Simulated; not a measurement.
# Slab bands of 1 layer of Cu on Au(111)

Aim: the slab bands of 1 layer of Cu on Au(111), with their weight on the outer layers.

Program: an electronic-structure code. Level of theory: plane-wave DFT, PBE, built-in PAW, in the first sound run; inputs show where later runs differ. Results are calculated unless marked as measured.

### Step 1. Set-up

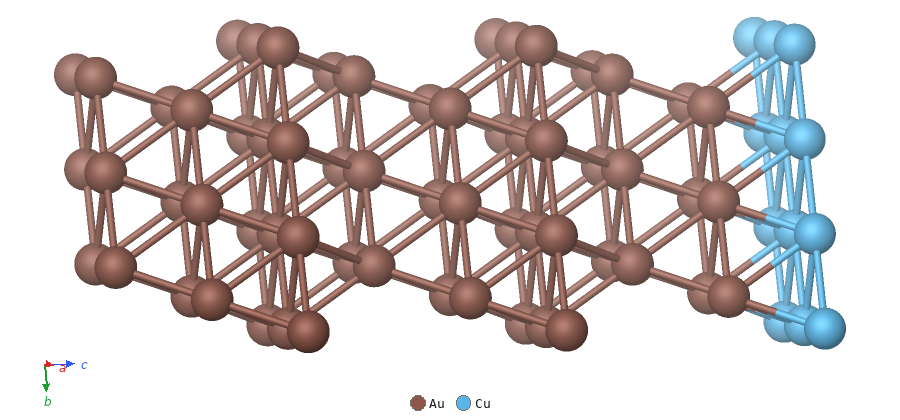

Start, viewed from the side, with the c axis across the page; gold brown, copper blue. 2×3×1 cells are drawn. Some periodic images of atoms are drawn too.

The cell holds 9 atoms: 8 Au and 1 Cu. Its edges and angles: a = 2.885 Å, b = 2.885 Å, c = 36.845 Å, α = 90.0°, β = 90.0°, γ = 60.0°. Vacuum lies along c.

Structure file:

```cif
data_structure
_symmetry_space_group_name_H-M 'P 1'
_symmetry_Int_Tables_number 1
_cell_length_a 2.8850
_cell_length_b 2.8850
_cell_length_c 36.8447
_cell_angle_alpha 90.000
_cell_angle_beta 90.000
_cell_angle_gamma 60.000
_cell_volume 265.58
loop_
_atom_site_label
_atom_site_type_symbol
_atom_site_fract_x
_atom_site_fract_y
_atom_site_fract_z
_atom_site_occupancy
Au1 Au 0.33333 0.33333 0.24427 1
Au2 Au 0.66667 0.66667 0.30820 1
Au3 Au 0.00000 0.00000 0.37213 1
Au4 Au 0.33333 0.33333 0.43607 1
Au5 Au 0.66667 0.66667 0.50000 1
Au6 Au 0.00000 0.00000 0.56393 1
Au7 Au 0.33333 0.33333 0.62787 1
Au8 Au 0.66667 0.66667 0.69180 1
Cu9 Cu 0.00000 0.00000 0.75573 1
```

### Step 2. Relaxing the slab

The structure is relaxed first, because levels and dipoles at a surface follow the positions of the outer atoms.

The input, input.yaml:

```yaml
crystal:
  lattice:
    - [2.8849956672, 0.0, 0.0]
    - [1.4424978336, 2.4984795376, 0.0]
    - [0.0, 0.0, 36.8447127863]
  atoms:
    - { symbol: Au, position: [0.3333333333, 0.3333333333, 0.244268426] }
    - { symbol: Au, position: [0.6666666667, 0.6666666667, 0.3082013195] }
    - { symbol: Au, position: [0.0, 0.0, 0.372134213] }
    - { symbol: Au, position: [0.3333333333, 0.3333333333, 0.4360671065] }
    - { symbol: Au, position: [0.6666666667, 0.6666666667, 0.5] }
    - { symbol: Au, position: [0.0, 0.0, 0.5639328935] }
    - { symbol: Au, position: [0.3333333333, 0.3333333333, 0.627865787] }
    - { symbol: Au, position: [0.6666666667, 0.6666666667, 0.6917986805] }
    - { symbol: Cu, position: [0.0, 0.0, 0.755731574] }
kpoints:
  mp_grid: { grid: [18, 18, 1] }
hamiltonian:
  xc: pbe
scf:
  occupations: { method: fermi_dirac, width: 0.1 }
  convergence: { dr2_threshold: 1.0e-08 }
efield:
  axis: 3
  dipole_correction: true
  ramp_position: 0.97
  ramp_width: 0.06
relax:
  f_tol: 0.01
  max_steps: 60
  constraints: [{ sites: [2, 3, 4, 5] }]
output:
  write_potential: true
  write_density: true
  volumetric_format: npy
```

Started as:

```
dft run input.yaml --threads 4 --pin off --max-ram 12288MiB --backend cpu --events-out ev --progress --plain --runs-dir out
```

Numbers of over 12 decimals in the logs are rounded to 6 here.

The program printed:

```text
Engine: dft, aarch64-unknown-linux-gnu
Pseudopotentials: kind: paw
Pseudopotential: Au, paw, valence charge 19, recommended cutoff 420 eV (normal), Au.paw
Pseudopotential: Cu, paw, valence charge 19, recommended cutoff 420 eV (normal), Cu.paw
Functional definition: PBE
  parameter kappa = 0.804
  parameter beta = 0.066725
  exchange = pbe_x(kappa = kappa, mu = beta*pi^2/3)
  correlation = pbe_c(beta = beta)
Crystal: 9 atoms, lattice volume = 265.580 Å³
Basis set: ecut = 420 eV, 5199 PW (Γ), exchange–correlation on 40×40×500 points (8 copies of the dense FFT grid, shifted against one another)
Bands: 103, of which v1, the nominal top of the filled ones, is band 86 counted from 1 (85 counted from 0)
Symmetry: 6 space group operations
Space group: P3m1 (ITA 156), of the structure as read, at distance tolerance 6.4e-5 Å
k-points: 37 of 324 (time reversal used)
Non-local potential: Au, projectors of the file, l = 0: 3, l = 1: 2, l = 2: 2, l = 3: 1
Non-local potential: Cu, projectors of the file, l = 0: 3, l = 1: 2, l = 2: 3, l = 3: 1
PAW form: soft (Blöchl's): semilocal exchange-correlation on the pseudo side does not see the compensation charge
PAW one-centre angular grid: Au, 590 points (default); XC on 64 Gauss nodes
PAW one-centre angular grid: Cu, 590 points (default); XC on 64 Gauss nodes
Initial density: superposition of atomic densities (neutral atoms: chi_scale 0, normalization atom), corrected by the library's trained network
Initial wavefunctions: pseudopotential atomic-orbital guess
Functional: x = pbe(κ = 0.804, μ = 0.219515), c = pbe(β = 0.066725)
SCF iter   1: F=—  HF=-111818.542706 eV  |F-HF|=—  |Δ(HF+E_count)|=         —  Δρ=4.75e-3  dr2=2.96e0  ethr=1.77e-3  p=0.007 e·Å  D=4.76e-3 V/Å  ΔV_dip=-0.18 eV  dr2_dipole=1.76e-1  V_vac-E_F(+/−)=4.42/4.60 eV  ⟨swp⟩=6.5  Hψ=14898  notcnv=0  defer=163
efield: sawtooth ramp at fractional position 0.9700 (set: `efield.ramp_position`, or a place that a band, a saddle search or an elastic batch's reference lends), width 0.0600; the density the first Hamiltonian is built on has a dipole p = 0.007 e·Å; the dipole correction subtracts the counter field D = 4.76e-3 V/Å, which shifts the + side's vacuum level by -0.18 eV against the − side's; the planar-averaged density in the ramp window peaks in size at 1.8e-5 e/Å³
preconditioner: auto → LDOS  [metal: Δε(μ)=0.037 eV  Ē_g=9.437 eV  σ=0.100 eV  W_gap=0.09  n_scr=46 (ndim 8)  ℏωp=22.7 eV  f_vac=0.408  D(μ)=3.39/eV (n_scr^D=16)  β→1.0]
SCF iter   2: F=—  HF=-111818.489267 eV  |F-HF|=—  |Δ(HF+E_count)|=   5.34e-2  Δρ=1.67e-3  dr2=2.53e-2  ethr=1.73e-3  p=0.019 e·Å  D=1.29e-2 V/Å  ΔV_dip=-0.48 eV  dr2_dipole=1.12e-4  V_vac-E_F(+/−)=4.66/5.13 eV  ⟨swp⟩=1.7  Hψ=4522  notcnv=0  defer=175
SCF iter   3: F=—  HF=-111818.492638 eV  |F-HF|=—  |Δ(HF+E_count)|=   3.37e-3  Δρ=2.49e-3  dr2=1.81e-2  ethr=1.48e-5  p=0.015 e·Å  D=1.05e-2 V/Å  ΔV_dip=-0.39 eV  dr2_dipole=6.49e-7  V_vac-E_F(+/−)=4.70/5.09 eV  ⟨swp⟩=2.3  Hψ=6966  notcnv=0  defer=187
SCF iter   4: F=—  HF=-111818.491081 eV  |F-HF|=—  |Δ(HF+E_count)|=   1.56e-3  Δρ=2.12e-3  dr2=8.43e-3  ethr=1.06e-5  p=0.018 e·Å  D=1.26e-2 V/Å  ΔV_dip=-0.46 eV  dr2_dipole=9.72e-4  V_vac-E_F(+/−)=4.68/5.14 eV  ⟨swp⟩=2.0  Hψ=6932  notcnv=0  defer=187
SCF iter   5: F=—  HF=-111818.489916 eV  |F-HF|=—  |Δ(HF+E_count)|=   1.16e-3  Δρ=5.34e-4  dr2=7.87e-4  ethr=4.93e-6  p=0.018 e·Å  D=1.25e-2 V/Å  ΔV_dip=-0.46 eV  dr2_dipole=1.29e-4  V_vac-E_F(+/−)=4.69/5.15 eV  ⟨swp⟩=2.0  Hψ=4935  notcnv=0  defer=177
SCF iter   6: F=—  HF=-111818.489791 eV  |F-HF|=—  |Δ(HF+E_count)|=   1.25e-4  Δρ=1.86e-4  dr2=9.79e-5  ethr=4.61e-7  p=0.018 e·Å  D=1.23e-2 V/Å  ΔV_dip=-0.45 eV  dr2_dipole=3.85e-5  V_vac-E_F(+/−)=4.69/5.15 eV  ⟨swp⟩=2.1  Hψ=5157  notcnv=0  defer=177
SCF iter   7: F=—  HF=-111818.489697 eV  |F-HF|=—  |Δ(HF+E_count)|=   9.36e-5  Δρ=1.37e-5  dr2=2.08e-6  ethr=5.72e-8  p=0.018 e·Å  D=1.23e-2 V/Å  ΔV_dip=-0.45 eV  dr2_dipole=1.03e-6  V_vac-E_F(+/−)=4.70/5.15 eV  ⟨swp⟩=2.0  Hψ=6531  notcnv=0  defer=177
SCF iter   8: F=—  HF=-111818.489573 eV  |F-HF|=—  |Δ(HF+E_count)|=   1.25e-4  Δρ=7.30e-6  dr2=1.84e-7  ethr=1.22e-9  p=0.018 e·Å  D=1.23e-2 V/Å  ΔV_dip=-0.45 eV  dr2_dipole=6.56e-8  V_vac-E_F(+/−)=4.70/5.15 eV  ⟨swp⟩=2.1  Hψ=6054  notcnv=0  defer=177
SCF iter   9: F=—  HF=-111818.489573 eV  |F-HF|=—  |Δ(HF+E_count)|=   3.25e-7  Δρ=4.10e-6  dr2=1.03e-7  ethr=1.07e-10  p=0.018 e·Å  D=1.23e-2 V/Å  ΔV_dip=-0.45 eV  dr2_dipole=5.11e-8  V_vac-E_F(+/−)=4.70/5.15 eV  ⟨swp⟩=2.1  Hψ=5320  notcnv=0  defer=177
SCF iter  10: F=—  HF=-111818.489573 eV  |F-HF|=—  |Δ(HF+E_count)|=   5.53e-8  Δρ=2.19e-6  dr2=2.09e-8  ethr=6.02e-11  p=0.018 e·Å  D=1.23e-2 V/Å  ΔV_dip=-0.45 eV  dr2_dipole=1.12e-8  V_vac-E_F(+/−)=4.70/5.15 eV  ⟨swp⟩=1.6  Hψ=3808  notcnv=0  defer=177
SCF iter  11: F=-111818.489573 eV  HF=-111818.489573 eV  |F-HF|=3.09e-9  |Δ(HF+E_count)|=   3.11e-9  Δρ=3.89e-7  dr2=1.51e-9  ethr=5.85e-12  p=0.018 e·Å  D=1.23e-2 V/Å  ΔV_dip=-0.45 eV  dr2_dipole=8.59e-14  V_vac-E_F(+/−)=4.70/5.15 eV  ⟨swp⟩=9.6  Hψ=24027  notcnv=0
SCF 1 converged in 11 iterations: F = -111818.489573 eV  dr2 = 1.51e-9
  greatest PAW one-centre occupation: 1.000 electrons in one spin orbital (limit 2), on the Au atom at site 7 (counted from 0), in its partial waves of l = 0
relax step   1: F+E_penalty+E_count = -111818.48957298 eV  Δ(F+E_penalty+E_count) = +0.000e0 eV  max|allowed force component| = 1.046e0 eV/Å  Δτ_max = 0.0000 Å  (11 SCF iters, accepted)
Initial density: handed on by an earlier stage of this run
Initial wavefunctions: those handed on with the density
iter 1 solved again at ethr=2.08e-4 eV; its pass at ethr=3.10e-3 eV (dr2=3.55e-1 eV) is discarded
SCF iter   1: F=—  HF=-111818.691639 eV  |F-HF|=—  |Δ(HF+E_count)|=         —  Δρ=6.87e-3  dr2=3.43e-1  ethr=2.08e-4  p=0.018 e·Å  D=1.23e-2 V/Å  ΔV_dip=-0.45 eV  dr2_dipole=2.36e-1  V_vac-E_F(+/−)=4.71/5.16 eV  ⟨swp⟩=1.9  Hψ=14808  notcnv=0  defer=216
efield: sawtooth ramp at fractional position 0.9700 (set: `efield.ramp_position`, or a place that a band, a saddle search or an elastic batch's reference lends), width 0.0600; the density the first Hamiltonian is built on has a dipole p = 0.018 e·Å; the dipole correction subtracts the counter field D = 1.23e-2 V/Å, which shifts the + side's vacuum level by -0.45 eV against the − side's; the planar-averaged density in the ramp window peaks in size at 2.5e-5 e/Å³
preconditioner: auto → LDOS  [metal: Δε(μ)=0.012 eV  Ē_g=9.526 eV  σ=0.100 eV  W_gap=0.03  n_scr=46 (ndim 8)  ℏωp=22.7 eV  f_vac=0.406  D(μ)=3.19/eV (n_scr^D=16)  β→1.0]
[...]
SCF iter   9: F=—  HF=-111818.682394 eV  |F-HF|=—  |Δ(HF+E_count)|=   1.01e-7  Δρ=2.57e-6  dr2=4.08e-8  ethr=5.85e-12  p=0.028 e·Å  D=1.90e-2 V/Å  ΔV_dip=-0.70 eV  dr2_dipole=1.47e-8  V_vac-E_F(+/−)=4.56/5.26 eV  ⟨swp⟩=10.6  Hψ=26754  notcnv=0
SCF iter  10: F=—  HF=-111818.682394 eV  |F-HF|=—  |Δ(HF+E_count)|=   3.33e-8  Δρ=2.27e-6  dr2=2.46e-8  ethr=2.38e-11  p=0.028 e·Å  D=1.90e-2 V/Å  ΔV_dip=-0.70 eV  dr2_dipole=5.45e-9  V_vac-E_F(+/−)=4.56/5.26 eV  ⟨swp⟩=1.5  Hψ=3666  notcnv=0  defer=218
SCF iter  11: F=-111818.682394 eV  HF=-111818.682394 eV  |F-HF|=1.85e-9  |Δ(HF+E_count)|=  6.11e-10  Δρ=7.05e-7  dr2=1.43e-9  ethr=5.85e-12  p=0.028 e·Å  D=1.90e-2 V/Å  ΔV_dip=-0.70 eV  dr2_dipole=1.61e-10  V_vac-E_F(+/−)=4.56/5.26 eV  ⟨swp⟩=7.7  Hψ=23892  notcnv=0
SCF 3 converged in 11 iterations: F = -111818.682394 eV  dr2 = 1.43e-9
relax step   3: F+E_penalty+E_count = -111818.68239437 eV  Δ(F+E_penalty+E_count) = -1.417e-2 eV  max|allowed force component| = 6.417e-2 eV/Å  Δτ_max = 0.0922 Å  (11 SCF iters, accepted)
SCF iter   1: F=—  HF=-111818.683128 eV  |F-HF|=—  |Δ(HF+E_count)|=         —  Δρ=4.07e-4  dr2=4.43e-4  ethr=2.43e-6  p=0.028 e·Å  D=1.90e-2 V/Å  ΔV_dip=-0.70 eV  dr2_dipole=3.47e-5  V_vac-E_F(+/−)=4.56/5.26 eV  ⟨swp⟩=3.6  Hψ=7898  notcnv=0  defer=220
efield: sawtooth ramp at fractional position 0.9700 (set: `efield.ramp_position`, or a place that a band, a saddle search or an elastic batch's reference lends), width 0.0600; the density the first Hamiltonian is built on has a dipole p = 0.028 e·Å; the dipole correction subtracts the counter field D = 1.90e-2 V/Å, which shifts the + side's vacuum level by -0.70 eV against the − side's; the planar-averaged density in the ramp window peaks in size at 1.8e-5 e/Å³
preconditioner: auto → LDOS  [metal: Δε(μ)=0.033 eV  Ē_g=9.480 eV  σ=0.100 eV  W_gap=0.08  n_scr=46 (ndim 8)  ℏωp=22.7 eV  f_vac=0.403  D(μ)=3.23/eV (n_scr^D=16)  β→1.0]
SCF iter   2: F=—  HF=-111818.683151 eV  |F-HF|=—  |Δ(HF+E_count)|=   2.24e-5  Δρ=4.13e-4  dr2=5.69e-4  ethr=2.59e-7  p=0.028 e·Å  D=1.91e-2 V/Å  ΔV_dip=-0.70 eV  dr2_dipole=2.67e-6  V_vac-E_F(+/−)=4.55/5.26 eV  ⟨swp⟩=2.6  Hψ=7670  notcnv=0  defer=220
SCF iter   3: F=—  HF=-111818.683064 eV  |F-HF|=—  |Δ(HF+E_count)|=   8.65e-5  Δρ=3.11e-4  dr2=2.02e-4  ethr=2.59e-7  p=0.028 e·Å  D=1.91e-2 V/Å  ΔV_dip=-0.70 eV  dr2_dipole=1.34e-5  V_vac-E_F(+/−)=4.56/5.26 eV  ⟨swp⟩=2.1  Hψ=6903  notcnv=0  defer=220
SCF iter   4: F=—  HF=-111818.683036 eV  |F-HF|=—  |Δ(HF+E_count)|=   2.85e-5  Δρ=3.46e-5  dr2=1.16e-5  ethr=1.18e-7  p=0.028 e·Å  D=1.91e-2 V/Å  ΔV_dip=-0.70 eV  dr2_dipole=4.88e-7  V_vac-E_F(+/−)=4.56/5.26 eV  ⟨swp⟩=2.0  Hψ=6428  notcnv=0  defer=220
SCF iter   5: F=—  HF=-111818.682890 eV  |F-HF|=—  |Δ(HF+E_count)|=   1.46e-4  Δρ=3.13e-5  dr2=3.13e-6  ethr=6.80e-9  p=0.028 e·Å  D=1.91e-2 V/Å  ΔV_dip=-0.70 eV  dr2_dipole=6.16e-8  V_vac-E_F(+/−)=4.56/5.26 eV  ⟨swp⟩=2.0  Hψ=5256  notcnv=0  defer=220
SCF iter   6: F=—  HF=-111818.682890 eV  |F-HF|=—  |Δ(HF+E_count)|=   2.23e-7  Δρ=4.55e-6  dr2=7.94e-8  ethr=1.83e-9  p=0.028 e·Å  D=1.91e-2 V/Å  ΔV_dip=-0.70 eV  dr2_dipole=3.61e-9  V_vac-E_F(+/−)=4.56/5.26 eV  ⟨swp⟩=2.0  Hψ=4513  notcnv=0  defer=220
SCF iter   7: F=—  HF=-111818.682890 eV  |F-HF|=—  |Δ(HF+E_count)|=   8.59e-8  Δρ=1.70e-6  dr2=1.04e-8  ethr=4.64e-11  p=0.028 e·Å  D=1.91e-2 V/Å  ΔV_dip=-0.70 eV  dr2_dipole=4.92e-9  V_vac-E_F(+/−)=4.56/5.26 eV  ⟨swp⟩=2.2  Hψ=6690  notcnv=0  defer=220
SCF iter   8: F=-111818.682890 eV  HF=-111818.682890 eV  |F-HF|=9.60e-10  |Δ(HF+E_count)|=   2.00e-8  Δρ=7.27e-7  dr2=1.71e-9  ethr=5.85e-12  p=0.028 e·Å  D=1.91e-2 V/Å  ΔV_dip=-0.70 eV  dr2_dipole=6.12e-10  V_vac-E_F(+/−)=4.56/5.26 eV  ⟨swp⟩=9.1  Hψ=23457  notcnv=0
SCF 4 converged in 8 iterations: F = -111818.682890 eV  dr2 = 1.71e-9
relax step   4: F+E_penalty+E_count = -111818.68288995 eV  Δ(F+E_penalty+E_count) = -4.956e-4 eV  max|allowed force component| = 1.342e-3 eV/Å  Δτ_max = 0.0090 Å  (8 SCF iters, accepted)
NSCF: frozen V_eff on 37 k-points
the band table was solved once a step of the walk had ended and its energy, with any forces and stress, was formed, with the checks that follow a solve (19942 applications of the Hamiltonian). They found nothing against the state; the energy, forces and stress were not computed again (output.eigenvalues in the input reference)
WARN: The output density's exchange-correlation potential varies sharply where the density is thin. Do not read a vacuum level from v_tot or v_xc, or from such a field of the output density. On a cell that repeats whose density bears no net charge and no dipole along the vacuum's axis use v_es (v_loc + v_h of the components); under efield.dipole_correction with no amplitude use v_es + v_field, which holds any externa [...]
SCF converged after 8 iterations
Free energy (F): -111818.682890 eV
Harris-Foulkes:  -111818.682890 eV  (|F-HF|=9.60e-10)
Internal energy: -111818.580222 eV  (E = F + TS)
E sigma→0 (E₀):  -111818.631556 eV
Entropy (-TS):   -0.102668 eV (-11.408 meV/atom)
Fermi energy:    9.162414 eV
Dipole field:    D = 0.019097 V/Å  (p = 0.028029 e·Å, saw-weighted, corrected)
Work function:   Φ+ = 4.5575 eV   Φ− = 5.2611 eV
Levels:          The Fermi level and band energies are counted from a zero that moves with the ramp; work functions are not
--- Per-component energies (eV) ---
  E_band       = -3866.864529
  E_kinetic    = 5135.592479
  E_local      = -414517.855009  (includes V_loc(G=0)·N_el)
  E_nonlocal   = 991.765286
  E_hartree    = 205097.096490
  E_xc         = -1910.154680
  E_vxc        = -2312.642538  (∫ρ·V_xc dr)
  E_paw        = -79323.986172  (= ΣΔE_a)
  E_vpaw       = -3357.958658  (= ΣTr[D̂ρ^β])
  E_aug_tail   = 0.011847  (compensation charges beyond the density's cutoff)
  E_efield     = 0.000268  (sawtooth field / dipole correction)
  E_vefield    = 0.022498  (∫n·V_field dr)
  E_ewald      = 172708.949269
  E_smearing   = -0.102668  (= −TS)
  E_closure    = -0.000000  (closes the sum)
  Σ components = -111818.682890   (vs F -111818.682890, Δ=0.00e0)
--- Forces (eV/Å), atoms counted from 1 ---
  atom   1  Au     0.00000000     0.00000000    -0.00134197
  atom   2  Au     0.00000000     0.00000000     0.00096013
  atom   3  Au    -0.00000000    -0.00000000    -0.39527217
  atom   4  Au    -0.00000000     0.00000000    -0.00046806
  atom   5  Au    -0.00000000     0.00000000    -0.00858736
  atom   6  Au     0.00000000    -0.00000000     0.40314317
  atom   7  Au     0.00000000    -0.00000000    -0.00031998
  atom   8  Au     0.00000000    -0.00000000     0.00056643
  atom   9  Cu    -0.00000000    -0.00000000     0.00130822
  max |Σ_I F_I| component: 1.16e-5 eV/Å
--- Band table (eV; the first three rows and the last of 37) ---
  k-point 0: bands = [... 82 lower, 7.1658, 7.1658, 7.1961, 7.1961, 7.2508, 7.6507, 7.6507, 8.7117, ... 13 higher]
  k-point 1: bands = [... 82 lower, 7.1023, 7.1693, 7.2078, 7.2309, 7.5848, 7.6533, 7.7871, 8.9648, ... 13 higher]
  k-point 2: bands = [... 82 lower, 7.1751, 7.1786, 7.2447, 7.4466, 7.6463, 7.6601, 8.3883, 9.4801, ... 13 higher]
  k-point 36: bands = [... 82 lower, 11.7800, 11.8012, 11.8745, 12.0770, 12.2054, 12.3203, 12.6193, 12.9065, ... 13 higher]
--- Relaxed structure (4 steps of the walk, 4 accepted, 0 SCFs on fresh bases) ---
  F+E_penalty+E_count = -111818.68288995 eV   max|allowed force component| = 1.342e-3 eV/Å
  atoms:
    - { symbol: Au, position: [0.333333, 0.333333, 0.237479] }
    - { symbol: Au, position: [0.666667, 0.666667, 0.305495] }
    - { symbol: Au, position: [0.0, 0.0, 0.372134] }
    - { symbol: Au, position: [0.333333, 0.333333, 0.4360671065] }
    - { symbol: Au, position: [0.666667, 0.666667, 0.500000] }
    - { symbol: Au, position: [0.0, 0.0, 0.563933] }
    - { symbol: Au, position: [0.333333, 0.333333, 0.630884] }
    - { symbol: Au, position: [0.666667, 0.666667, 0.697842] }
    - { symbol: Cu, position: [-1.142522176285431e-18, 0, 0.754523] }
```

Wall time 2.4 min (4 threads of Arm Neoverse V1, shared host); peak memory 1.2 GiB; 9.5 min of CPU time.

Relaxation path:

| step | energy less that of the first step (eV) | largest force component (eV/Å) |
| --- | --- | --- |
| 1 | 0.0000 | 1.0460 |
| 2 | -0.1787 | 0.2403 |
| 3 | -0.1928 | 0.0642 |
| 4 | -0.1933 | 0.0013 |

Forces are held to the 6 operations that the run works with; a distortion that breaks them can't arise in this run.

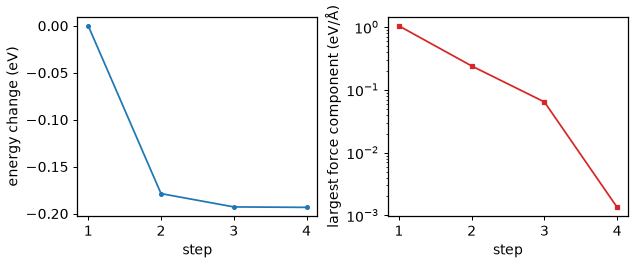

Energy and largest force along the relaxation.

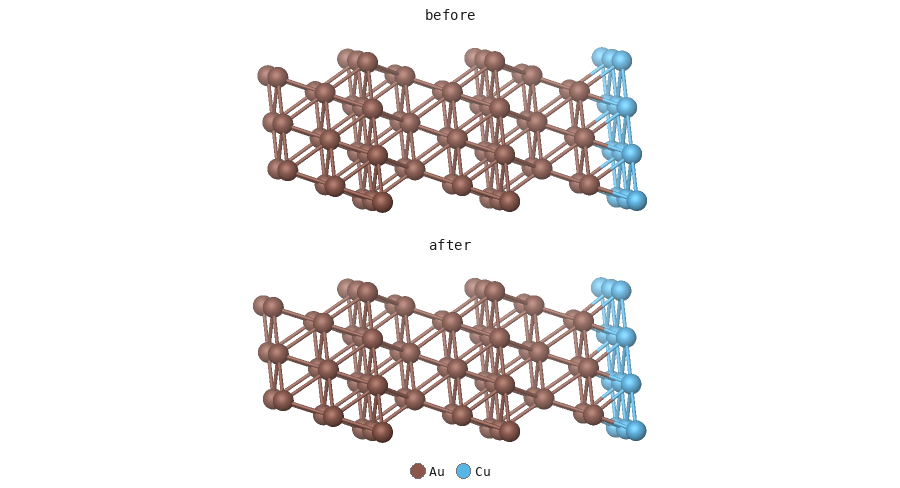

The structure before and after the relaxation, drawn at the same scale.

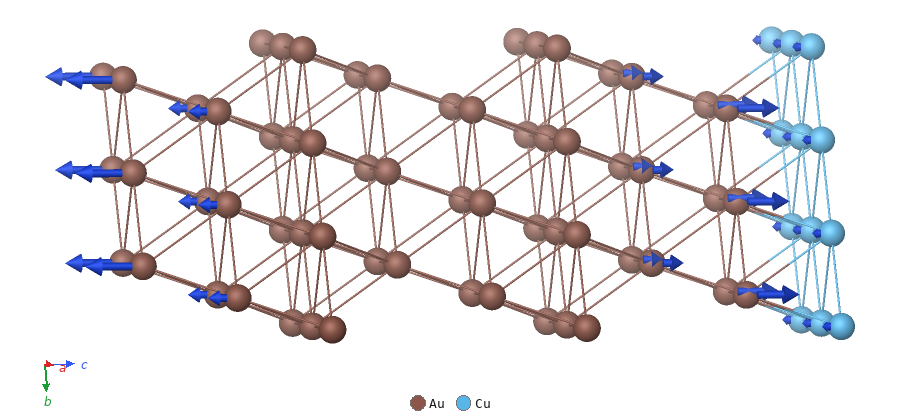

Displacements in the relaxation, exaggerated; the longest in the cell stands for 0.25 Å. 2×3×1 cells are drawn. Some periodic images of atoms are drawn too.

The atoms that moved most (Å):

| atom | dx | dy | dz | length |
| --- | --- | --- | --- | --- |
| Au1 | 0.000 | 0.000 | -0.250 | 0.250 |
| Au8 | 0.000 | 0.000 | 0.223 | 0.223 |
| Au7 | 0.000 | 0.000 | 0.111 | 0.111 |
| Au2 | 0.000 | 0.000 | -0.100 | 0.100 |
| Cu9 | 0.000 | 0.000 | -0.045 | 0.045 |

This step gave:

```yaml
energy_at_zero_smearing: -111818.6316 eV
work_function_upper_face: 4.557 eV
work_function_lower_face: 5.261 eV
dipole_along_the_normal: 0.02803 e·Å
step_between_the_vacuum_levels: -0.7036 eV
```

The relaxation took 4 steps and lowered the energy by 0.19 eV; the largest force on the free atoms ends at 0.0013 eV/Å.

The work function of the upper face is 4.56 eV.

(Continued in part 2 of 3.)

[Logs are printed without paths, hosts, clocks, repeated set-up lines and the standing remarks that a program may print on its own settings, such as how far it seeks lower states.]

[Hosts, paths, dates, database ids (printed as entryN), source tags and the programs' standing remarks are cut or masked in the printed files.]

[Maps of the electrostatic potential energy from the program leave out the sawtooth potential of an applied field or a dipole correction, so their vacuum need not be flat; planar profiles and work functions include it.]
